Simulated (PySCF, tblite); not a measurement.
**C5H8AsNO: geometry, infrared bands and NMR shifts**

Aim: predict the infrared bands and NMR shifts of C5H8AsNO (`C#C[C@H]([AsH2])CNC=O`).

The runs use tblite 0.8.0 and PySCF 2.14.0, with density-fitted response routines of our own; the level of theory stands in each step. All values are computed, except where a source is named. Atoms are numbered from 0 throughout.

## (1) The starting structure

16 atoms, charge 0, multiplicity 1; geometry from: force field or distance geometry start.

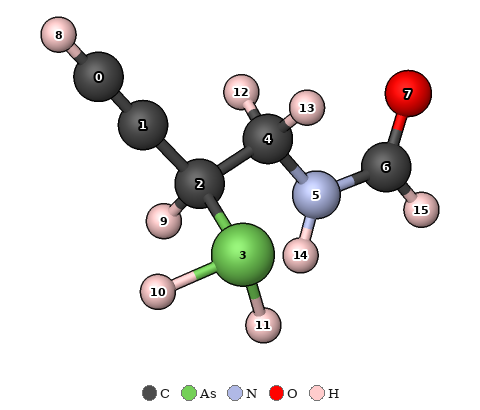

As it starts; carbon dark grey, arsenic green, nitrogen light blue, oxygen red, hydrogen pink, atoms numbered.

## (2) Geometry optimisation with GFN2-xTB

What the job is given:

```
{"job": {"kind": "relax", "xc": "GFN2-xTB", "basis": "xTB"}, "charge": 0, "multiplicity": 1}
C     -1.809000     2.750200    -0.322100
C     -1.376000     1.637900    -0.306800
C     -0.818500     0.266300    -0.265600
As    -1.875700    -0.788700     1.019000
C      0.654000     0.302800     0.132900
N      1.277800    -1.008200    -0.038000
C      2.647200    -1.231900     0.326300
O      3.354400    -0.303300     0.819400
H     -2.204600     3.732600    -0.341100
H     -0.944200    -0.172600    -1.277900
H     -3.183500    -0.676400     0.172900
H     -1.499300    -2.157600     0.355200
H      1.189800     1.036900    -0.506600
H      0.754000     0.632200     1.181400
H      0.745600    -1.797600    -0.443500
H      3.080500    -2.213600     0.201200
```

Command:

```
$ OMP_NUM_THREADS=1 python probes_run.py task.json out
```

One launch serves the whole session: the jobs run in the order shown.

Output:

```text
step      E/eV     max force
  0    -654.00348    4.363
  1    -654.20873    4.062
  2    -654.32647    2.590
  3    -654.34844    2.126
  4    -654.40688    0.537
  5    -654.42830    0.514
  6    -654.44851    0.500
  7    -654.46264    0.284
  8    -654.46978    0.175
  9    -654.47273    0.133
 10    -654.47443    0.108
 11    -654.47580    0.089
 12    -654.47697    0.088
 13    -654.47811    0.106
 14    -654.47944    0.101
 15    -654.48103    0.117
 16    -654.48241    0.089
 17    -654.48319    0.070
 18    -654.48362    0.066
 19    -654.48401    0.050
 20    -654.48447    0.064
 21    -654.48493    0.062
 22    -654.48534    0.059
 23    -654.48577    0.054
 24    -654.48626    0.064
 25    -654.48678    0.068
 26    -654.48724    0.060
 27    -654.48762    0.045
 28    -654.48797    0.041
 29    -654.48830    0.042
 30    -654.48860    0.042
 31    -654.48888    0.042
 32    -654.48918    0.045
 33    -654.48957    0.051
 34    -654.49009    0.058
 35    -654.49077    0.069
 36    -654.49163    0.093
 37    -654.49263    0.090
 38    -654.49359    0.073
 39    -654.49441    0.065
 40    -654.49519    0.066
 41    -654.49613    0.091
 42    -654.49718    0.103
 43    -654.49811    0.098
 44    -654.49874    0.063
 45    -654.49923    0.051
 46    -654.49980    0.066
 47    -654.50055    0.097
 48    -654.50145    0.101
 49    -654.50243    0.084
 50    -654.50352    0.087
 51    -654.50488    0.097
 52    -654.50673    0.174
 53    -654.50867    0.198
 54    -654.51125    0.177
 55    -654.51326    0.176
 56    -654.51591    0.180
 57    -654.51821    0.176
 58    -654.52312    0.160
 59    -654.52546    0.133
 60    -654.52735    0.270
 61    -654.52759    0.193
 62    -654.53023    0.080
 63    -654.53128    0.094
 64    -654.53307    0.102
 65    -654.53436    0.084
 66    -654.53567    0.066
 67    -654.53626    0.064
 68    -654.53675    0.108
 69    -654.53729    0.072
 70    -654.53822    0.089
 71    -654.53920    0.111
 72    -654.54057    0.138
 73    -654.54253    0.144
 74    -654.54467    0.126
 75    -654.54676    0.129
 76    -654.54831    0.116
 77    -654.54787    0.454
 78    -654.55010    0.210
 79    -654.55100    0.078
 80    -654.55254    0.087
 81    -654.55438    0.267
 82    -654.55542    0.215
 83    -654.55772    0.185
 84    -654.56057    0.179
 85    -654.56422    0.290
 86    -654.56557    0.353
 87    -654.56748    0.688
 88    -654.57242    0.232
 89    -654.57512    0.145
 90    -654.58209    0.357
 91    -654.58821    0.514
 92    -654.59582    0.217
 93    -654.59545    0.586
 94    -654.60028    0.329
 95    -654.60192    0.248
 96    -654.60445    0.160
 97    -654.60839    0.436
 98    -654.61279    0.373
 99    -654.62266    0.341
100    -654.62801    0.320
101    -654.63421    0.340
102    -654.63055    0.786
103    -654.64248    0.199
104    -654.64613    0.237
105    -654.65374    0.485
106    -654.65615    0.635
107    -654.66161    0.241
108    -654.66958    0.245
109    -654.67533    0.284
110    -654.68067    0.240
111    -654.68414    0.177
112    -654.68697    0.236
113    -654.68939    0.178
114    -654.69413    0.193
115    -654.70115    0.215
116    -654.70668    0.259
117    -654.71265    0.245
118    -654.71831    0.193
119    -654.72277    0.154
120    -654.72536    0.145
121    -654.72719    0.134
122    -654.72916    0.164
123    -654.73159    0.144
124    -654.73456    0.090
125    -654.73539    0.064
126    -654.73595    0.062
127    -654.73651    0.072
128    -654.73727    0.059
129    -654.73822    0.131
130    -654.73925    0.080
131    -654.74047    0.102
132    -654.74183    0.082
133    -654.74308    0.101
134    -654.74417    0.123
135    -654.74527    0.104
136    -654.74630    0.072
137    -654.74706    0.049
138    -654.74746    0.045
139    -654.74776    0.047
140    -654.74815    0.055
141    -654.74861    0.056
142    -654.74909    0.056
143    -654.74958    0.072
144    -654.75022    0.081
145    -654.75116    0.087
146    -654.75234    0.113
147    -654.75339    0.108
148    -654.75401    0.077
149    -654.75437    0.062
150    -654.75475    0.078
151    -654.75524    0.063
152    -654.75583    0.084
153    -654.75648    0.126
154    -654.75704    0.060
155    -654.75746    0.088
156    -654.75774    0.055
157    -654.75795    0.063
158    -654.75817    0.067
159    -654.75848    0.072
160    -654.75897    0.064
161    -654.75954    0.066
162    -654.76009    0.050
163    -654.76049    0.043
164    -654.76083    0.043
165    -654.76114    0.044
166    -654.76144    0.039
167    -654.76169    0.038
168    -654.76191    0.056
169    -654.76211    0.042
170    -654.76229    0.063
171    -654.76244    0.028
172    -654.76255    0.018
173    -654.76261    0.022
174    -654.76264    0.016
175    -654.76266    0.017
176    -654.76267    0.011
177    -654.76268    0.008
```

Relaxation path: (not every step is listed)

| step | energy from step 0 (eV) | largest force (eV/Å) |
| --- | --- | --- |
| 0 | 0.0000 | 4.3626 |
| 1 | -0.2052 | 4.0617 |
| 2 | -0.3230 | 2.5900 |
| 3 | -0.3450 | 2.1256 |
| 4 | -0.4034 | 0.5373 |
| 5 | -0.4248 | 0.5136 |
| 6 | -0.4450 | 0.5003 |
| 7 | -0.4592 | 0.2845 |
| 8 | -0.4663 | 0.1749 |
| 24 | -0.4828 | 0.0640 |
| 40 | -0.4917 | 0.0662 |
| 56 | -0.5124 | 0.1795 |
| 72 | -0.5371 | 0.1382 |
| 88 | -0.5689 | 0.2319 |
| 104 | -0.6427 | 0.2370 |
| 120 | -0.7219 | 0.1448 |
| 136 | -0.7428 | 0.0717 |
| 152 | -0.7523 | 0.0836 |
| 168 | -0.7584 | 0.0562 |
| 172 | -0.7591 | 0.0176 |
| 173 | -0.7591 | 0.0223 |
| 174 | -0.7592 | 0.0161 |
| 175 | -0.7592 | 0.0174 |
| 176 | -0.7592 | 0.0107 |
| 177 | -0.7592 | 0.0076 |

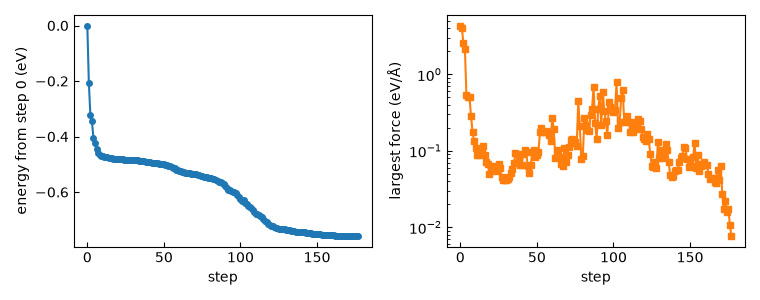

Energy and force, step by step.

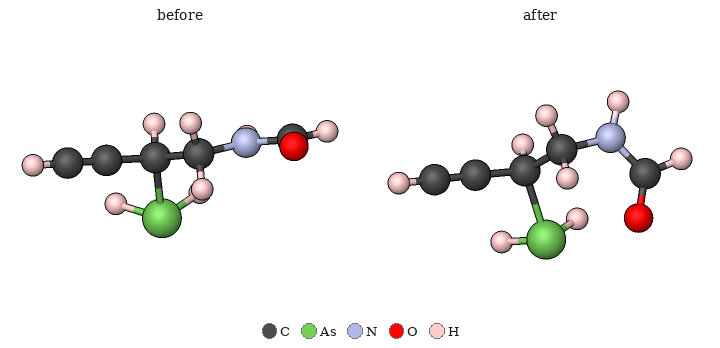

Before and after, at one scale.

Distances of close pairs at the start and the end, largest changes first:

| bond | before (Å) | after (Å) | change (Å) |
| --- | --- | --- | --- |
| N5–C6 | 1.435 | 1.339 | -0.095 |
| As3–H11 | 1.567 | 1.503 | -0.064 |
| C6–O7 | 1.267 | 1.209 | -0.058 |
| C2–As3 | 1.970 | 2.025 | +0.055 |
| As3–H10 | 1.562 | 1.519 | -0.043 |
| C1–C2 | 1.481 | 1.444 | -0.038 |
| N5–H14 | 1.035 | 1.007 | -0.028 |
| C6–H15 | 1.080 | 1.105 | +0.024 |

The next job starts from the end point, and lists it.

## (3) Infrared spectrum with GFN2-xTB

What the job is given:

```
{"job": {"kind": "ir", "xc": "GFN2-xTB", "basis": "xTB"}, "charge": 0, "multiplicity": 1}
C     -1.874797     2.645128    -0.305414
C     -1.329882     1.577921    -0.303197
C     -0.674176     0.292189    -0.271481
As    -1.237316    -0.665223     1.422266
C      0.845389     0.493348    -0.327929
N      1.569830    -0.752710    -0.481862
C      1.821151    -1.539302     0.572777
O      1.441030    -1.317669     1.699096
H     -2.354631     3.578149    -0.323026
H     -1.001480    -0.294223    -1.139547
H     -2.693732    -0.645022     0.990931
H     -1.121142    -2.031546     0.807168
H      1.114041     1.152159    -1.159409
H      1.172061     0.956386     0.610289
H      1.886597    -1.015534    -1.400554
H      2.429458    -2.425106     0.316577
```

Output:

```text
mode    cm-1     km/mol
  1      40.7      5.77
  2     108.1      1.76
  3     124.0      8.25
  4     149.3     20.82
  5     189.6      7.29
  6     230.3     25.28
  7     295.3     51.54
  8     302.4      6.73
  9     339.2      5.57
 10     400.2     29.56
 11     449.5     12.97
 12     481.5      8.50
 13     530.5     38.67
 14     645.2     15.82
 15     658.8     24.29
 16     720.4     20.10
 17     737.1     17.36
 18     743.9     75.72
 19     920.5      3.65
 20     951.4      6.39
 21    1001.7     12.28
 22    1022.8      9.74
 23    1041.1    154.36
 24    1070.1      7.49
 25    1118.1      3.80
 26    1187.3      0.50
 27    1218.6     30.08
 28    1252.8      5.10
 29    1331.2      3.71
 30    1362.0      5.77
 31    1414.6    114.79
 32    1443.6      3.17
 33    1736.3    501.29
 34    1839.3    819.96
 35    1921.4    663.99
 36    2273.4     28.53
 37    2788.7    145.27
 38    2875.1     38.96
 39    2933.2     17.45
 40    2944.7     42.75
 41    3390.8      6.37
 42    3465.2      9.42
```

The strongest bands and the atoms that carry them (share of the mass-weighted mode):

| cm⁻¹ | km/mol | atoms |
| --- | --- | --- |
| 295 | 51.5 | O7 16 %, C4 16 %, N5 15 %, H10 13 % |
| 744 | 75.7 | H10 64 % |
| 1041 | 154.4 | H11 52 %, H10 47 % |
| 1415 | 114.8 | N5 40 %, H14 22 %, C6 19 % |
| 1736 | 501.3 | C6 63 %, O7 33 % |
| 1839 | 820.0 | H10 97 % |
| 1921 | 664.0 | H11 98 % |
| 2789 | 145.3 | H15 94 % |

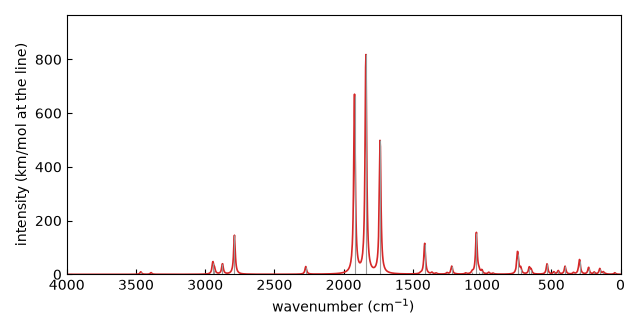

The infrared spectrum from these modes, unscaled. Lines are broadened to a width of 14 cm⁻¹ (Lorentzian).

## (4) Shielding tensors: PBE0/pcSseg-1

Settings changed since step 3:

```diff
@@ -1,2 +1,2 @@
-{"job": {"kind": "ir", "xc": "GFN2-xTB", "basis": "xTB"}, "charge": 0, "multiplicity": 1}
+{"job": {"kind": "nmr", "xc": "PBE0", "basis": "pcSseg-1"}, "charge": 0, "multiplicity": 1}
 C     -1.874797     2.645128    -0.305414
```

Level: GIAO PBE0/pcSseg-1 NMR shielding, non-relativistic, gas phase.

Output:

```text
coarse grid: 63312 points
cycle   1  E = -2560.0330127124  dE =  4.254e-01  |g| = 1.079e+00  |ddm| = 3.912e+00
cycle   2  E = -2559.4476668223  dE =  5.853e-01  |g| = 1.939e+00  |ddm| = 2.704e+00
cycle   3  E = -2560.1681111827  dE = -7.204e-01  |g| = 4.091e-01  |ddm| = 2.260e+00
cycle   4  E = -2560.1964069846  dE = -2.830e-02  |g| = 1.035e-01  |ddm| = 3.498e-01
cycle   5  E = -2560.1978481507  dE = -1.441e-03  |g| = 3.850e-02  |ddm| = 1.108e-01
cycle   6  E = -2560.1981401688  dE = -2.920e-04  |g| = 1.260e-02  |ddm| = 3.623e-02
cycle   7  E = -2560.1981688253  dE = -2.866e-05  |g| = 5.959e-03  |ddm| = 1.334e-02
cycle   8  E = -2560.1981771610  dE = -8.336e-06  |g| = 1.292e-03  |ddm| = 4.968e-03
final grid: 134296 points
cycle   9  E = -2560.1981770225  dE =  8.062e-07  |g| = 2.456e-03  |ddm| = 5.080e-03
cycle  10  E = -2560.1981725892  dE =  4.433e-06  |g| = 5.159e-03  |ddm| = 5.988e-03
cycle  11  E = -2560.1981782753  dE = -5.686e-06  |g| = 4.009e-04  |ddm| = 3.949e-03
cycle  12  E = -2560.1981783080  dE = -3.270e-08  |g| = 5.259e-05  |ddm| = 4.211e-04
cycle  13  E = -2560.1981783086  dE = -5.502e-10  |g| = 2.458e-05  |ddm| = 5.958e-05
converged SCF energy = -2560.1981783086

GIAO shielding tensors (ppm)
atom      isotropic    diamagn.    paramagn.     s11        s22        s33       span
  0 C      108.073     257.943    -149.870     37.574     46.336    240.309    202.734
  1 C       98.302     259.300    -160.997    -10.065      4.744    300.229    310.294
  2 C      159.774     243.831     -84.057    139.963    152.653    186.707     46.744
  3 As    1649.177    2872.690   -1223.514   1456.886   1596.083   1894.562    437.676
  4 C      139.127     244.748    -105.620    108.009    147.328    162.044     54.035
  5 N      126.869     328.082    -201.213     16.614    160.627    203.366    186.752
  6 C       22.282     244.127    -221.845    -71.549     41.111     97.283    168.833
  7 O      -90.981     402.860    -493.841   -402.339   -204.616    334.013    736.352
  8 H       29.952      34.144      -4.192     24.763     24.907     40.186     15.422
  9 H       28.333      29.574      -1.241     24.858     26.516     33.625      8.767
 10 H       28.175      28.654      -0.479     20.455     24.257     39.812     19.357
 11 H       28.270      29.528      -1.258     21.466     25.021     38.323     16.857
 12 H       28.582      29.570      -0.988     22.430     29.014     34.302     11.872
 13 H       27.496      29.575      -2.078     24.622     26.933     30.934      6.312
 14 H       26.478      32.485      -6.007     21.634     26.130     31.669     10.034
 15 H       23.556      25.139      -1.583     19.648     22.907     28.115      8.467
```

Wall time 85 s (1 thread of Arm Neoverse N1, shared host); peak memory 0.82 GiB.

Shifts follow as δ = σ(reference) − σ, with reference shieldings (ppm) from runs at the same level and on the same kind of geometry: 1H TMS 31.72, 13C TMS 186.9, 15N NH3 267.7, 17O H2O 336.1, 75As AsH3 1989. The references are single molecules in the gas phase, so shifts against H2O, NH3, PH3, H3PO4 or CFCl3 are not on the usual liquid scales and can be off by tens of ppm. Shifts against hydride references such as AlH4− lie on their own scale. Atoms listed in one row are averaged.

| atoms | environment | σ (ppm) | δ (ppm) |
| --- | --- | --- | --- |
| C6 | amide carbonyl carbon | 22.3 | 164.6 |
| C1 | alkyne carbon | 98.3 | 88.6 |
| C0 | terminal alkyne carbon | 108.1 | 78.9 |
| C4 | sp3 CH2 bonded to N | 139.1 | 47.8 |
| C2 | propargylic sp3 CH bonded to As | 159.8 | 27.2 |
| H15 | hydrogen on an amide carbonyl carbon | 23.56 | 8.16 |
| H14 | hydrogen on an amide-type nitrogen | 26.48 | 5.24 |
| H13 | hydrogen on an sp3 CH2 bonded to N | 27.50 | 4.22 |
| H10, H11 | hydrogen on an arsenic bonded to C | 28.22 | 3.49 |
| H9 | hydrogen on a propargylic sp3 CH bonded to As | 28.33 | 3.38 |
| H12 | hydrogen on an sp3 CH2 bonded to N | 28.58 | 3.13 |
| H8 | hydrogen on a terminal alkyne carbon | 29.95 | 1.76 |
| As3 | arsenic bonded to C, 2 H | 1649 | 340 |
| N5 | amide-type nitrogen | 126.9 | 140.9 |
| O7 | amide-type carbonyl oxygen | -91.0 | 427.1 |

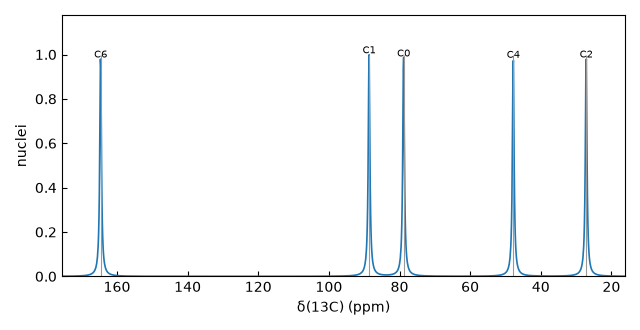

13C lines at the computed shifts, without couplings. Lines are broadened to a width of 0.55 ppm (Lorentzian).

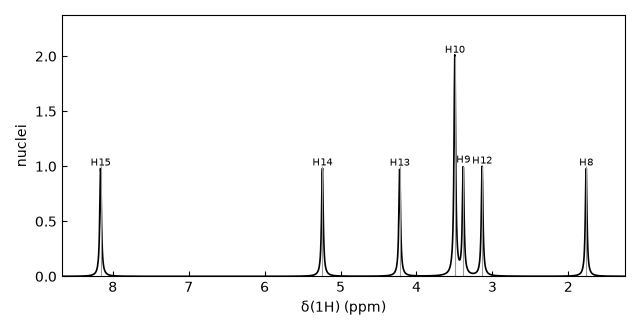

1H lines at the computed shifts, without couplings. Lines are broadened to a width of 0.03 ppm (Lorentzian).

Charges from the same density, by scheme (e):

| atoms | Mulliken | IAO | Hirshfeld | ESP fit |
| --- | --- | --- | --- | --- |
| C0 | -0.40 | -0.25 | -0.12 | -0.44 |
| C1 | 0.35 | -0.04 | -0.05 | -0.03 |
| C2 | -0.46 | -0.29 | -0.07 | 0.00 |
| As3 | 0.13 | 0.28 | 0.15 | -0.01 |
| C4 | 0.07 | -0.15 | -0.02 | 0.09 |
| N5 | -0.49 | -0.34 | -0.10 | -0.61 |
| C6 | 0.41 | 0.30 | 0.14 | 0.52 |
| O7 | -0.44 | -0.48 | -0.26 | -0.50 |

Mulliken charges:

C0 -0.40; C1 0.35; C2 -0.46; As3 0.13; C4 0.07; N5 -0.49; C6 0.41; O7 -0.44; H8 0.04; H9 0.16; H10 0.02; H11 0.03; H12 0.14; H13 0.15; H14 0.20; H15 0.08

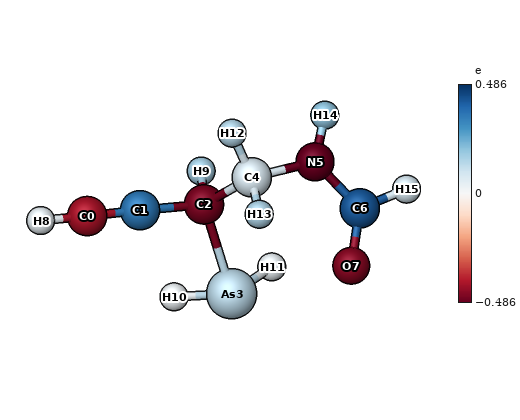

Mulliken charges, as colours on the atoms.

Mayer bond orders: C0–C1 2.49, C1–C2 0.97, C2–As3 0.94, C2–C4 0.97, C4–N5 0.92, N5–C6 1.21, C6–O7 1.84.

Orbitals, density, ELF and potential are computed afterwards from the orbital file.

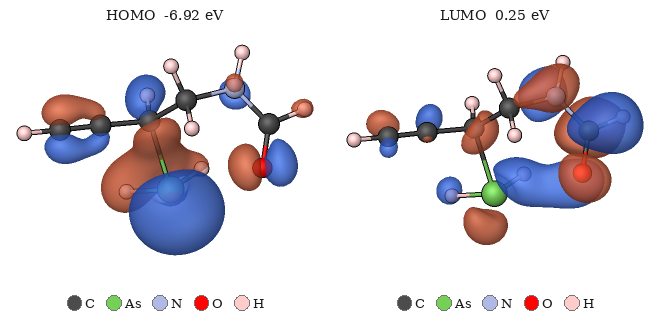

Frontier orbitals at PBE0/pcSseg-1; each surface holds 70 % of the orbital's density, blue and red mark the sign.

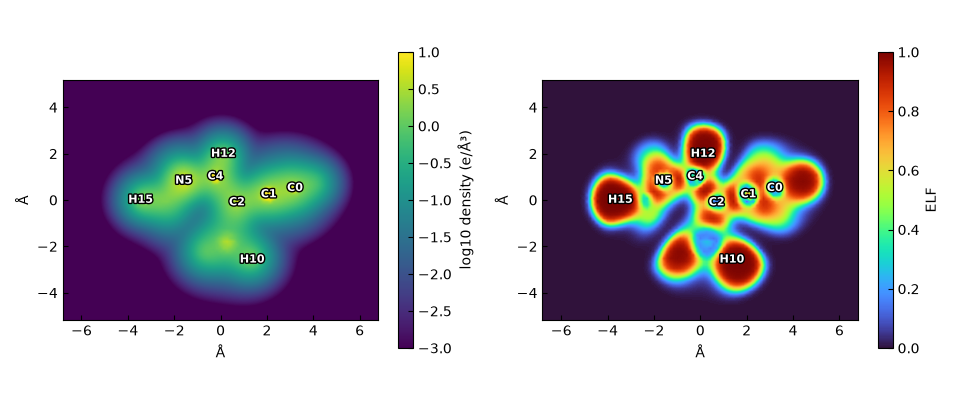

Density (left) and ELF (right) in a plane through or near 8 of the atoms.

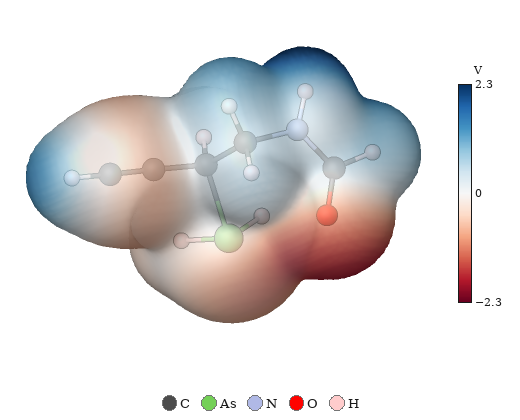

The potential that a unit positive charge feels on the 0.002 e/bohr³ surface, from -1.84 V near O7 to 2.30 V near H14.

## (5) Results

| quantity | value |
| --- | --- |
| strongest single infrared mode (GFN2-xTB) | 1839 cm⁻¹, 820 km/mol |
| zero-point energy (GFN2-xTB) | 71.0 kcal/mol |
| 13C shifts against TMS (PBE0/pcSseg-1) | 164.6, 88.6, 78.9, 47.8, 27.2 ppm |
| 1H shifts against TMS (PBE0/pcSseg-1, means over atoms taken as alike) | 8.16, 5.24, 4.22, 3.49, 3.38, 3.13, 1.76 ppm |
| 75As shifts against AsH3 (PBE0/pcSseg-1) | 340 ppm |
| 15N shifts against NH3 (PBE0/pcSseg-1) | 140.9 ppm |
| 17O shifts against H2O (PBE0/pcSseg-1) | 427.1 ppm |
| surface potential, least and greatest | -1.84 V and 2.30 V |

Over 177 steps the energy fell by 0.759 eV; of the close pairs, N5–C6 changed most, 1.435 to 1.339 Å. No mode is imaginary among the 42: a minimum at this level. The strongest single mode, at 1839 cm⁻¹, moves mainly H10. GFN2-xTB is a fitted tight-binding method: band positions and strengths are rough. Its intensities can rank the bands wrongly. The most deshielded carbon is C6 (amide carbonyl carbon), at 164.6 ppm: it is a carbonyl in resonance with an O or N lone pair, the region of acids, esters and amides. At PBE0/pcSseg-1: Shielding is most anisotropic at O7 (span 736 ppm, paramagnetic term -494 ppm). Spin-orbit coupling is left out, which matters for shieldings and couplings at and beside the heavy atoms.
